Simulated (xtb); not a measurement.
**GFN1-xTB run of CH6ClGaN2 (SMILES N[CH](N)[GaH][Cl])**

Wanted: a structure relaxation of CH6ClGaN2. 

The results are computed with xtb 6.7.1.

2 further runs of the same task are left out: 2 set aside as unsound or not needed.

### 1 The structure to begin with

CH6ClGaN2 has 11 atoms, charge 0, and is taken as a singlet. As SMILES, `N[CH](N)[GaH][Cl]`. All atoms were displaced at random from a relaxed shape. The run starts from this shape.

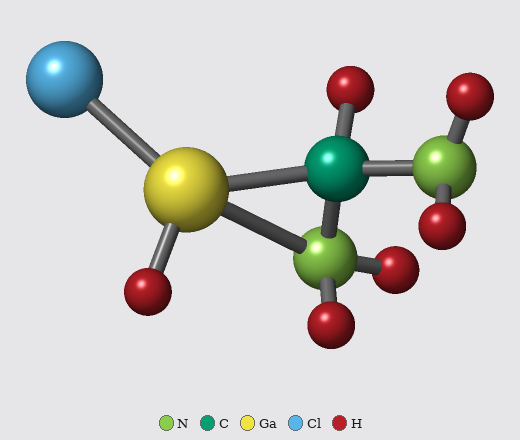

The structure, seen from a chosen angle (nitrogen green, carbon teal, gallium yellow, chlorine blue, hydrogen red).

### 2 A geometry optimisation at GFN1-xTB

xcontrol reads:

```
$opt
   hessian=swart
$end
```

mol.coord reads:

```
$coord
      0.378039711231      1.659179537421      2.788895609245  n
      0.019728740741      0.835258947085      0.071242674898  c
      2.072746099796     -0.677731377336     -0.819687603818  n
     -2.115340526645     -1.391537626391     -1.970493019192  ga
     -4.069563003904     -0.151196987231     -5.307012362093  cl
     -0.016780767987      0.064080612886      3.965987115013  h
     -0.626122956872      3.193826123230      3.384707359078  h
      0.239144841071      2.940149288260     -0.932523150719  h
      1.985308472009     -2.319128591924      0.430630789280  h
      3.919802208527      0.138932664682     -0.332383928060  h
     -2.086578895028     -4.124931979356     -1.571836395941  h
$end
```

The run is started by

```sh
$ xtb mol.coord -I xcontrol --gfn 1 -u 0 --opt tight > xtb.out
```

The log of the run:

```text
* xtb version 6.7.1
[...]
          :  # basis functions                  44          :
[...]
          :  # electrons                        30          :
[...]
          :  Hamiltonian                  GFN1-xTB          :
[...]
          :  net charge                          0          :
          :  unpaired electrons                  0          :
[...]
   *** convergence criteria satisfied after 10 iterations ***
[...]
   *** GEOMETRY OPTIMIZATION CONVERGED AFTER 41 ITERATIONS ***
[...]
   *** convergence criteria satisfied after 3 iterations ***
[...]
         ::                     SUMMARY                     ::
         :::::::::::::::::::::::::::::::::::::::::::::::::::::
         :: total energy             -17.378505736029 Eh    ::
         :: gradient norm              0.000434429372 Eh/a0 ::
         :: HOMO-LUMO gap              4.368976346953 eV    ::
         ::.................................................::
         :: SCC energy               -17.498751476620 Eh    ::
         :: -> electrostatic           0.036143638706 Eh    ::
         :: repulsion energy           0.124078968729 Eh    ::
         :: dispersion energy         -0.003833228137 Eh    ::
         :: halogen bond corr.         0.000000000000 Eh    ::
         :: add. restraining           0.000000000000 Eh    ::
         :: total charge               0.000000000000 e     ::
         :::::::::::::::::::::::::::::::::::::::::::::::::::::
[...]
        15        2.0000           -0.3819049             -10.3922 (HOMO)
        16                         -0.2213479              -6.0232 (LUMO)
[...]
     #   Z sym  total        # sym  WBO       # sym  WBO       # sym  WBO
 ---------------------------------------------------------------------------
     1   7 n    3.004 --     2 c    0.996     6 h    0.958     7 h    0.951
     2   6 c    3.889 --     1 n    0.996     8 h    0.960     3 n    0.959
                             4 ga   0.810
     3   7 n    3.130 --     2 c    0.959     9 h    0.950    10 h    0.944
                             4 ga   0.241
     4  31 ga   3.119 --     5 cl   1.140    11 h    0.839     2 c    0.810
                             3 n    0.241
     5  17 cl   1.267 --     4 ga   1.140
     6   1 h    0.979 --     1 n    0.958
     7   1 h    0.973 --     1 n    0.951
     8   1 h    1.011 --     2 c    0.960
     9   1 h    0.971 --     3 n    0.950
    10   1 h    0.968 --     3 n    0.944
[...]
          | TOTAL ENERGY              -17.378505736029 Eh   |
          | GRADIENT NORM               0.000434429372 Eh/α |
          | HOMO-LUMO GAP               4.368976346953 eV   |
           -------------------------------------------------
[...]
```

Standard error:

```text
normal termination of xtb
```

It took 0.64 s on 1 thread of Intel Xeon at 2.70GHz, shared host.

Steps, from the record of the run:

```csv
step,energy from the first frame kept (eV)
0,0.0000
2,-0.7328
4,-0.8127
6,-0.8385
8,-0.8631
10,-0.8800
12,-0.8852
14,-0.8870
16,-0.8881
18,-0.8892
20,-0.8899
22,-0.8904
24,-0.8908
26,-0.8912
28,-0.8917
30,-0.8922
32,-0.8926
34,-0.8928
36,-0.8929
38,-0.8930
40,-0.8931
```

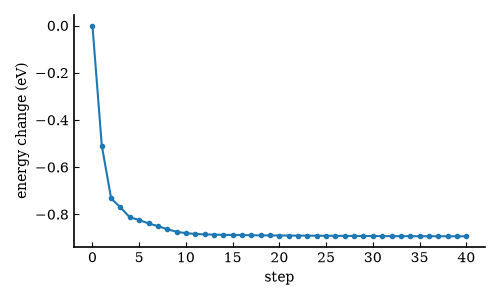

Energy along the run.

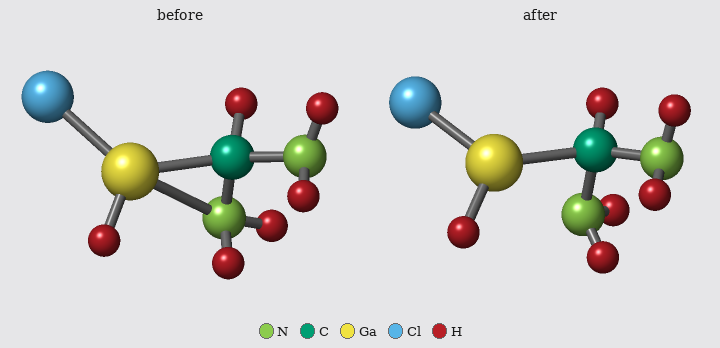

Before and after, at one scale.

After the run. Bond lengths: N1–C2 1.454 Å, C2–N3 1.482 Å, C2–Ga4 2.001 Å, Ga4–Cl5 2.191 Å, N1–H6 1.013 Å, N1–H7 1.014 Å, C2–H8 1.101 Å, N3–H9 1.014 Å, N3–H10 1.014 Å, Ga4–H11 1.561 Å. Some angles: N1–C2–N3 109.5°, N1–C2–Ga4 128.2°, N3–C2–Ga4 86.8°, C2–Ga4–Cl5 113.3°, N1–C2–H8 107.6°, N3–C2–H8 107.4°, Ga4–C2–H8 113.7°, C2–N1–H6 110.1°, C2–N1–H7 108.6°, C2–N3–H9 107.2°.

### 3 Summary of results

At GFN1-xTB:

```
               quantity          value
total energy at the end   -17.37851 Eh
          dipole moment         5.48 D
            HOMO energy      -10.39 eV
            LUMO energy       -6.02 eV
          HOMO–LUMO gap        4.37 eV
      dispersion energy  -10.06 kJ/mol
```

In words: At the final geometry: Bond lengths: N1–C2 1.454 Å, C2–N3 1.482 Å, C2–Ga4 2.001 Å, Ga4–Cl5 2.191 Å, N1–H6 1.013 Å, N1–H7 1.014 Å, C2–H8 1.101 Å, N3–H9 1.014 Å, N3–H10 1.014 Å, Ga4–H11 1.561 Å. Some angles: N1–C2–N3 109.5°, N1–C2–Ga4 128.2°, N3–C2–Ga4 86.8°, C2–Ga4–Cl5 113.3°, N1–C2–H8 107.6°, N3–C2–H8 107.4°, Ga4–C2–H8 113.7°, C2–N1–H6 110.1°, C2–N1–H7 108.6°, C2–N3–H9 107.2°. The optimisation took 41 steps and changed the energy by -0.893 eV. Mulliken charges run from -0.49 on N1 to +0.35 on Ga4.
